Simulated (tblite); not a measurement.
**A workflow on AlH2SCl3 (SMILES [SH2+][Al-]([Cl])([Cl])[Cl])**

Wanted: a structure relaxation (GFN1-xTB), then vibrational wavenumbers, then molecular dynamics (GFN1-xTB), then energy and one-electron properties (GFN1-xTB) of AlH2SCl3. 

Program for the calculation: tblite 0.8.0.

8 further runs of the same task are left out: 1 that didn't finish, 7 set aside as unsound or not needed.

## 1. The system as given

AlH2SCl3 has 7 atoms, charge 0, and is taken as a singlet. As SMILES, `[SH2+][Al-]([Cl])([Cl])[Cl]`. The coordinates come from a PBE0-D4/def2-TZVP relaxation. The run starts from this shape.

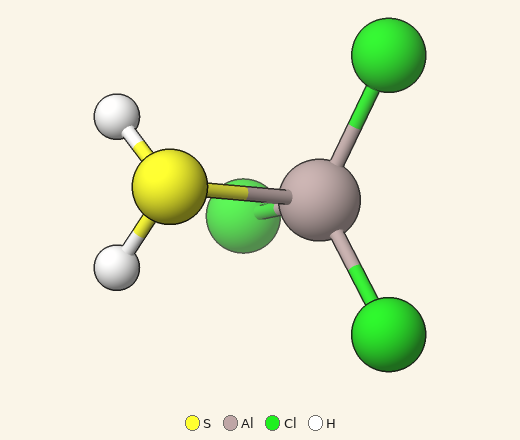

The structure, seen from a chosen angle (sulfur yellow, aluminium light grey, chlorine green, hydrogen white).

## 2. A geometry optimisation at GFN1-xTB (run 1)

geom.xyz

```xyz
7
start geometry
S     -0.829200     0.731200     1.055700
Al     0.397400    -0.804400    -0.436300
Cl     1.691900    -1.654600     0.982100
Cl    -1.228100    -1.946200    -1.118100
Cl     1.248400     0.547200    -1.807200
H     -1.399400     1.450400     0.071400
H      0.180200     1.608400     1.206700
```

script.py

```python
import json
import numpy as np
from tblite.interface import Calculator
from tblite.interface import symbols_to_numbers
from scipy.optimize import minimize

symbols = list(map(str, np.loadtxt("geom.xyz", skiprows=2, usecols=0, dtype=str, ndmin=1)))
numbers = np.array(symbols_to_numbers(symbols))
positions = np.loadtxt("geom.xyz", skiprows=2, usecols=(1, 2, 3), ndmin=2) / 0.529177210903

xtb = Calculator("GFN1-xTB", numbers, positions, charge=0, uhf=0)
xtb.set("verbosity", 0)
xtb.set("accuracy", 0.1)
last, frames, energies, grads = [None], [], [], []

def fun(x):
    xtb.update(x.reshape(-1, 3))
    last[0] = xtb.singlepoint(last[0])
    return float(last[0].get('energy')), last[0].get('gradient').ravel()

def show(x):
    e, g = fun(x)
    frames.append(x.reshape(-1, 3).tolist())
    energies.append(e)
    grads.append(g.reshape(-1, 3).tolist())
    print(f"{len(energies) - 1:4d} {e:16.9f} {np.abs(g).max():12.3e} {np.linalg.norm(g):12.3e}")

print("step      energy/Eh       max grad     grad norm")
show(positions.ravel())
opt = minimize(fun, positions.ravel(), jac=True, method="BFGS", callback=show, options={"gtol": 0.0001, "maxiter": 500})
print("converged:", opt.success, "-", opt.message)
fun(opt.x)
wfn = last[0]
final = opt.x.reshape(-1, 3)
print("final geometry (angstrom)")
for s, p in zip(symbols, final * 0.529177210903):
    print(f"{s:<2} {p[0]:12.6f} {p[1]:12.6f} {p[2]:12.6f}")
print(f"total energy: {wfn.get('energy') * 2625.4996:.8f} kJ/mol")
eps = np.atleast_2d(wfn.get("orbital-energies")) * 27.211386
occ = np.atleast_2d(wfn.get("orbital-occupations"))
filled = occ.sum(axis=0) if eps.shape[0] == 1 else occ[0]
homo = np.nonzero(filled > 0.5)[0].max()
print("  MO   occupation   energy/eV")
for i in range(max(0, homo - 4), min(eps.shape[1], homo + 5)):
    print(f"{i + 1:4d} {filled[i]:10.4f} {eps[0, i]:12.4f}")
mu = wfn.get("dipole") * 2.541746
print(f"dipole: {np.linalg.norm(mu):.4f} D, components " + " ".join(f"{c:.4f}" for c in mu))
q = wfn.get("charges")
print("Charges:", " ".join(f"{s}{i + 1}={c:+.4f}" for i, (s, c) in enumerate(zip(symbols, q))))
out = {k: np.asarray(wfn.get(k)).tolist() for k in ("energy", "gradient", "charges", "dipole", "orbital-energies", "orbital-occupations")}
out.update(symbols=symbols, positions=(positions * 0.529177210903).tolist(), final=final.tolist(), frames=frames, step_energies=energies, grads=grads, success=bool(opt.success))
json.dump(out, open("results.json", "w"))
```

On the command line:

```bash
$ python script.py
```

Output:

```text
step      energy/Eh       max grad     grad norm
   0    -19.083380364    1.625e-02    2.994e-02
   1    -19.084093733    8.018e-03    1.804e-02
   2    -19.084536150    4.266e-03    9.943e-03
   3    -19.084914605    3.506e-03    7.862e-03
   4    -19.085132358    2.173e-03    5.135e-03
   5    -19.085157547    1.989e-03    4.568e-03
   6    -19.085201528    1.911e-03    3.591e-03
   7    -19.085261016    1.746e-03    3.358e-03
   8    -19.085283381    2.459e-03    3.857e-03
   9    -19.085308055    2.499e-03    3.858e-03
[... 26 lines of this table left out ...]
  36    -19.085424658    2.188e-04    3.903e-04
  37    -19.085425560    1.781e-04    3.667e-04
  38    -19.085426116    1.097e-04    2.288e-04
  39    -19.085426275    4.056e-05    8.236e-05
converged: True - Optimization terminated successfully.
final geometry (angstrom)
S     -0.819838     0.763614     1.038239
Al     0.365967    -0.769490    -0.397520
Cl     1.693991    -1.692233     0.923401
Cl    -1.168564    -1.978126    -1.135481
Cl     1.269398     0.477620    -1.826788
H     -1.417301     1.487438     0.117315
H      0.137547     1.643177     1.235134
total energy: -50108.77905031 kJ/mol
  MO   occupation   energy/eV
  12     2.0000     -13.0132
  13     2.0000     -12.9086
  14     2.0000     -12.6975
  15     2.0000     -12.6946
  16     2.0000     -12.6352
  17     0.0000      -6.7983
  18     0.0000      -6.5107
  19     0.0000      -5.9289
  20     0.0000      -4.2255
dipole: 7.1090 D, components -2.7846 5.7762 3.0691
Charges: S1=-0.0747 Al2=+0.3319 Cl3=-0.2088 Cl4=-0.2089 Cl5=-0.2362 H6=+0.1983 H7=+0.1983
```

Wall time 0.64 s (1 thread of AMD EPYC 9R45 (Zen 5), shared host).

Steps, from the record of the run:

```csv
step,energy from the first frame kept (eV),largest force (eV/Å)
0,0.0000,1.0529
2,-0.0315,0.3133
4,-0.0477,0.1366
6,-0.0496,0.1304
8,-0.0518,0.1268
10,-0.0533,0.0940
12,-0.0541,0.0526
14,-0.0543,0.0323
16,-0.0545,0.0529
18,-0.0549,0.0723
20,-0.0553,0.0174
22,-0.0553,0.0175
24,-0.0554,0.0232
26,-0.0554,0.0147
28,-0.0555,0.0127
30,-0.0555,0.0168
32,-0.0556,0.0090
34,-0.0556,0.0105
36,-0.0556,0.0126
38,-0.0557,0.0066
39,-0.0557,0.0023
```

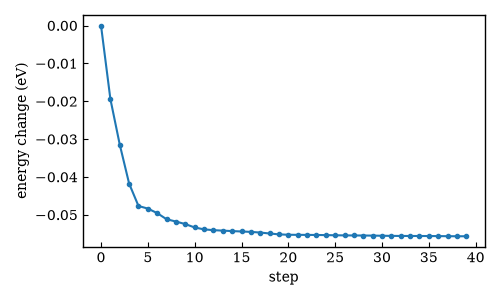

Energy along the run.

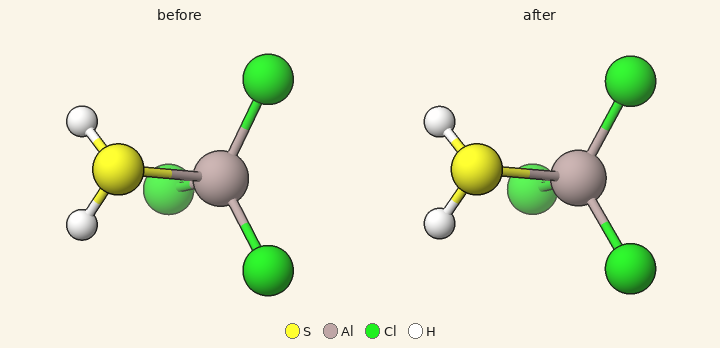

Before and after, at one scale.

After the run. Bond lengths: S1–Al2 2.412 Å, Al2–Cl3 2.088 Å, Al2–Cl4 2.088 Å, Al2–Cl5 2.101 Å, S1–H6 1.315 Å, S1–H7 1.315 Å. Angles: S1–Al2–Cl3 102.5°, S1–Al2–Cl4 102.5°, S1–Al2–Cl5 103.8°, Cl3–Al2–Cl4 115.8°, Cl3–Al2–Cl5 114.8°, Cl4–Al2–Cl5 114.8°, Al2–S1–H6 99.0°, Al2–S1–H7 99.0°, H6–S1–H7 93.9°.

## 3. The harmonic vibrations at GFN1-xTB (run 2)

molecule.xyz

```xyz
7

S     -0.819838     0.763614     1.038239
Al     0.365967    -0.769490    -0.397520
Cl     1.693991    -1.692233     0.923401
Cl    -1.168564    -1.978126    -1.135481
Cl     1.269398     0.477620    -1.826788
H     -1.417301     1.487438     0.117315
H      0.137547     1.643177     1.235134
```

xtb_job.py

```python
import json
import numpy as np
from tblite.interface import Calculator
from tblite.interface import symbols_to_numbers
from ase.data import atomic_masses

symbols = list(map(str, np.loadtxt("molecule.xyz", skiprows=2, usecols=0, dtype=str, ndmin=1)))
numbers = np.array(symbols_to_numbers(symbols))
positions = np.loadtxt("molecule.xyz", skiprows=2, usecols=(1, 2, 3), ndmin=2) / 0.529177210903

calculator = Calculator("GFN1-xTB", numbers, positions, charge=0, uhf=0)
calculator.set("verbosity", 0)
calculator.set("accuracy", 0.1)
wfn = calculator.singlepoint()
h = 0.01  # bohr
n = positions.size
H, D = np.zeros((n, n)), np.zeros((n, 3))
for a in range(n):
    g, d = [], []
    for sign in (1, -1):
        x = positions.ravel().copy()
        x[a] += sign * h
        calculator.update(x.reshape(-1, 3))
        y = calculator.singlepoint()
        g.append(y.get('gradient').ravel())
        d.append(y.get('dipole'))
    H[a], D[a] = (g[0] - g[1]) / (2 * h), (d[0] - d[1]) / (2 * h)
mass = np.repeat(atomic_masses[numbers], 3)
H = (H + H.T) / 2 / np.sqrt(np.outer(mass, mass))
# project out translations and rotations
com = positions - atomic_masses[numbers] @ positions / atomic_masses[numbers].sum()
T = [np.tile(v, len(numbers)) for v in np.eye(3)] + [np.cross(com, v).ravel() for v in np.eye(3)]
U, sv, _ = np.linalg.svd((np.array(T) * np.sqrt(mass)).T)
Q = U[:, (sv > 1e-3 * sv.max()).sum():]
w, V = np.linalg.eigh(Q.T @ H @ Q)
freq = np.sign(w) * np.sqrt(np.abs(w)) * 5140.487
inten = (((Q @ V).T / np.sqrt(mass)) @ D) ** 2
inten = inten.sum(axis=1) * 974.88
print(f"E = {wfn.get('energy'):.8f} Eh, max gradient {np.abs(wfn.get('gradient')).max():.2e} Eh/bohr")
print("mode   frequency/cm^-1   IR/(km/mol)")
for i, (v, s) in enumerate(zip(freq, inten), 1):
    print(f"{i:4d} {v:14.2f} {s:14.3f}")
zpe = freq[freq > 0].sum() / 2 / 219474.63
print(f"imaginary modes: {(freq < -10).sum()}, zero-point energy {zpe:.6f} Eh = {zpe * 2625.4996:.4f} kJ/mol")
out = {k: np.asarray(wfn.get(k)).tolist() for k in ("energy", "gradient", "charges", "dipole", "orbital-energies", "orbital-occupations")}
out.update(symbols=symbols, positions=(positions * 0.529177210903).tolist(), frequencies=freq.tolist(), intensities=inten.tolist(), zpe=zpe)
json.dump(out, open("results.json", "w"))
```

On the command line:

```bash
$ python xtb_job.py
```

Output:

```text
E = -19.08542627 Eh, max gradient 4.05e-05 Eh/bohr
mode   frequency/cm^-1   IR/(km/mol)
   1          51.95         37.355
   2          93.55          2.631
   3          94.15          0.450
   4         142.69         19.875
   5         143.85         15.388
   6         150.81         43.362
   7         262.29         82.862
   8         359.83         51.717
   9         360.17          9.663
  10         390.91        123.620
  11         527.77        295.830
  12         543.43        295.337
  13        1192.77          7.047
  14        2658.00         65.855
  15        2712.69         96.975
imaginary modes: 0, zero-point energy 0.022064 Eh = 57.9282 kJ/mol
```

Run time: 0.36 s. Hardware: 1 thread of AMD EPYC 9R45 (Zen 5), shared host.

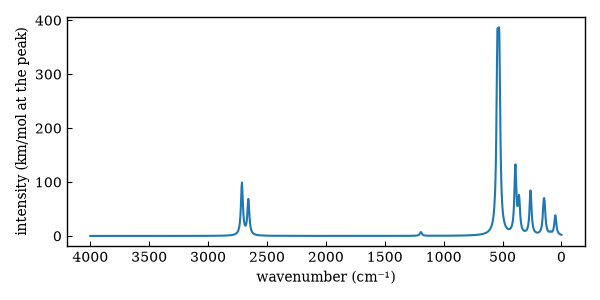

Harmonic infrared spectrum, unscaled, lines broadened by 10 cm⁻¹.

## 4. A short trajectory at GFN1-xTB (coupling 0.002 1/fs, NVTBerendsen dynamics, md temperature 300 K, start temperature 300 K) (run 3)

start.xyz

```xyz
7

S     -0.819838     0.763614     1.038239
Al     0.365967    -0.769490    -0.397520
Cl     1.693991    -1.692233     0.923401
Cl    -1.168564    -1.978126    -1.135481
Cl     1.269398     0.477620    -1.826788
H     -1.417301     1.487438     0.117315
H      0.137547     1.643177     1.235134
```

xtb_job.py

```python
"""GFN1-xTB molecular dynamics with ASE"""
import json
import numpy as np
from ase.io import read
from tblite.ase import TBLite
from ase.units import kJ, mol as mol_
from ase.units import Debye
from ase import units
from ase.md.velocitydistribution import MaxwellBoltzmannDistribution, Stationary, ZeroRotation
from ase.md.nvtberendsen import NVTBerendsen

molecule = read("start.xyz")
start = molecule.get_positions()

molecule.calc = TBLite(method="GFN1-xTB", charge=0, verbosity=0)
MaxwellBoltzmannDistribution(molecule, temperature_K=300, rng=np.random.default_rng(395))
Stationary(molecule)
ZeroRotation(molecule)
dyn = NVTBerendsen(molecule, timestep=0.5 * units.fs, temperature_K=300, taut=500 * units.fs, trajectory="md.traj", logfile="-", loginterval=20)
dyn.run(400)
print(f"Potential energy: {molecule.get_potential_energy() / (kJ / mol_):.6f} kJ/mol")
print(f"Dipole: {np.linalg.norm(molecule.get_dipole_moment()) / Debye:.4f} D")
print("Charges:", np.round(molecule.get_charges(), 4))
print("Final positions (angstrom):")
for a in molecule:
    print(f"{a.symbol:<2} {a.x:12.6f} {a.y:12.6f} {a.z:12.6f}")
json.dump(dict(energy=molecule.get_potential_energy(), forces=molecule.get_forces().tolist(), dipole=molecule.get_dipole_moment().tolist(), charges=molecule.get_charges().tolist(),
               symbols=molecule.get_chemical_symbols(), start=start.tolist(), final=molecule.positions.tolist()), open("results.json", "w"))
```

On the command line:

```bash
$ python xtb_job.py
```

Output:

```text
Time[ps]      Etot[eV]     Epot[eV]     Ekin[eV]    T[K]
0.0000        -519.1481    -519.3409       0.1928   213.1
0.0100        -519.1447    -519.2441       0.0995   109.9
0.0200        -519.1418    -519.2260       0.0843    93.1
0.0300        -519.1387    -519.2764       0.1377   152.2
0.0400        -519.1346    -519.2161       0.0815    90.0
0.0500        -519.1319    -519.2354       0.1035   114.3
0.0600        -519.1277    -519.2007       0.0730    80.7
0.0700        -519.1236    -519.1806       0.0571    63.1
0.0800        -519.1203    -519.2320       0.1118   123.5
0.0900        -519.1160    -519.2055       0.0894    98.9
0.1000        -519.1139    -519.2614       0.1475   163.0
0.1100        -519.1107    -519.2351       0.1244   137.4
0.1200        -519.1069    -519.1973       0.0904    99.9
0.1300        -519.1053    -519.2754       0.1700   187.9
0.1400        -519.1019    -519.2242       0.1223   135.1
0.1500        -519.0987    -519.1905       0.0918   101.4
0.1600        -519.0962    -519.2348       0.1386   153.2
0.1700        -519.0922    -519.1805       0.0883    97.5
0.1800        -519.0896    -519.2232       0.1336   147.6
0.1900        -519.0868    -519.2335       0.1467   162.1
0.2000        -519.0836    -519.1799       0.0964   106.5
Potential energy: -50093.249496 kJ/mol
Dipole: 6.4661 D
Charges: [-0.0876  0.3324 -0.2002 -0.1894 -0.2524  0.1915  0.2057]
Final positions (angstrom):
S     -0.847947     0.772824     1.005839
Al     0.340744    -0.806807    -0.434214
Cl     1.688292    -1.684651     0.830221
Cl    -1.189515    -2.006368    -1.048396
Cl     1.344529     0.521420    -1.757947
H     -1.593009     1.505251     0.123826
H      0.177430     1.517520     1.034586
```

Run time: 2 s. Hardware: 1 thread of AMD EPYC 9R45 (Zen 5), shared host.

Step by step:

```csv
step,potential energy change (eV),largest force (eV/Å),temperature (K)
0,0.0000,0.0023,213
20,0.0968,1.8143,110
40,0.1149,1.4614,93
60,0.0645,0.6249,152
80,0.1248,1.8558,90
100,0.1055,0.7931,114
120,0.1402,1.2176,81
140,0.1603,1.4293,63
160,0.1089,0.9103,124
180,0.1354,2.1771,99
200,0.0795,1.2493,163
220,0.1058,1.1908,137
240,0.1436,2.0552,100
260,0.0655,0.7410,188
280,0.1167,1.6941,135
300,0.1504,1.9579,101
320,0.1061,0.8707,153
340,0.1604,1.6891,98
360,0.1177,1.1271,148
380,0.1074,1.1540,162
400,0.1610,1.9139,106
```

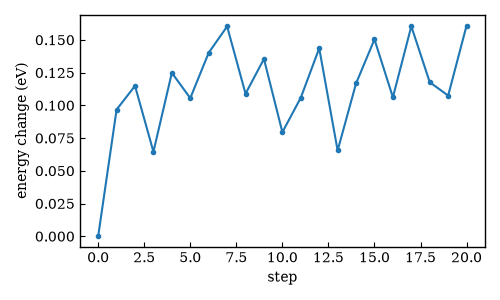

Energy along the run.

## 5. Energy and one-electron properties at GFN1-xTB (run 4)

geom.xyz

```xyz
7

S     -0.819838     0.763614     1.038239
Al     0.365967    -0.769490    -0.397520
Cl     1.693991    -1.692233     0.923401
Cl    -1.168564    -1.978126    -1.135481
Cl     1.269398     0.477620    -1.826788
H     -1.417301     1.487438     0.117315
H      0.137547     1.643177     1.235134
```

calc.py

```python
import json
import numpy as np
from tblite.interface import Calculator
from tblite.interface import symbols_to_numbers

symbols = list(map(str, np.loadtxt("geom.xyz", skiprows=2, usecols=0, dtype=str, ndmin=1)))
numbers = np.array(symbols_to_numbers(symbols))
positions = np.loadtxt("geom.xyz", skiprows=2, usecols=(1, 2, 3), ndmin=2) / 0.52917721

def run(charge, uhf):
    calc = Calculator("GFN1-xTB", numbers, positions, charge=charge, uhf=uhf)
    calc.add("spin-polarization", 1.0)
    return calc.singlepoint()

states = [[0, 0], [0, 2], [0, 4]]  # charge, unpaired electrons
runs = [run(q, n) for q, n in states]
e = np.array([x.get('energy') for x in runs])
for (q, n), x in zip(states, e):
    print(f"charge {q:+d}, {n} unpaired: E = {x:.8f} Eh, relative {(x - e[0]) * 27.211386:.4f} eV")
out = {k: np.asarray(runs[0].get(k)).tolist() for k in ("energy", "gradient", "charges", "dipole", "orbital-energies", "orbital-occupations")}
out.update(symbols=symbols, positions=(positions * 0.529177210903).tolist(), state_energies=e.tolist(), state_charges=[x.get("charges").tolist() for x in runs])
json.dump(out, open("results.json", "w"))
```

On the command line:

```bash
$ python calc.py
```

Output:

```text
------------------------------------------------------------
  cycle        total energy    energy error   density error
------------------------------------------------------------
      1     -19.07203226657  -1.9119176E+01   2.7026408E-01
      2     -19.08325392684  -1.1221660E-02   1.5194125E-01
      3     -19.08459151307  -1.3375862E-03   2.2867066E-02
[... 5 lines of this table left out ...]
      9     -19.08542627460  -7.6199029E-09   7.9909703E-06
------------------------------------------------------------

[... 2 lines left out ...]
  cycle        total energy    energy error   density error
[... 10 lines left out ...]
  cycle        total energy    energy error   density error
[... 8 lines left out ...]
 total:                                   0.012 sec
charge +0, 0 unpaired: E = -19.08542627 Eh, relative 0.0000 eV
charge +0, 2 unpaired: E = -18.87108604 Eh, relative 5.8325 eV
charge +0, 4 unpaired: E = -18.62337319 Eh, relative 12.5731 eV
```

Wall time 0.16 s (1 thread of AMD EPYC 9R45 (Zen 5), shared host).

Atomic charges (e):

```csv
atom,Mulliken
S1,-0.075
Al2,+0.332
Cl3,-0.209
Cl4,-0.209
Cl5,-0.236
H6,+0.198
H7,+0.198
```

## 6. Results

| quantity | value |
| --- | --- |
| run 1, GFN1-xTB: total energy at the end | -19.08543 Eh |
| run 1, GFN1-xTB: dipole moment | 7.11 D |
| run 1, GFN1-xTB: HOMO energy | -12.64 eV |
| run 1, GFN1-xTB: LUMO energy | -6.80 eV |
| run 1, GFN1-xTB: HOMO–LUMO gap | 5.84 eV |
| run 2, GFN1-xTB: largest force on an atom | 0.002 eV/Å |
| run 2, GFN1-xTB: lowest harmonic wavenumber | 52 cm⁻¹ |
| run 2, GFN1-xTB: highest harmonic wavenumber | 2713 cm⁻¹ |
| run 2, GFN1-xTB: zero-point energy | 57.9 kJ/mol |
| run 3, GFN1-xTB: potential energy of the last frame | -19.07951 Eh |

The optimisation (run 1, GFN1-xTB) took 39 steps and changed the energy by -0.056 eV. All 15 modes (run 2, GFN1-xTB) are real, so the shape is a minimum at this level. The run spans only 200 fs, so it is not equilibrated: the temperature averages 136 K over its second half, against 213 K at the start, as kinetic energy flows into the vibrations of a start near a minimum.
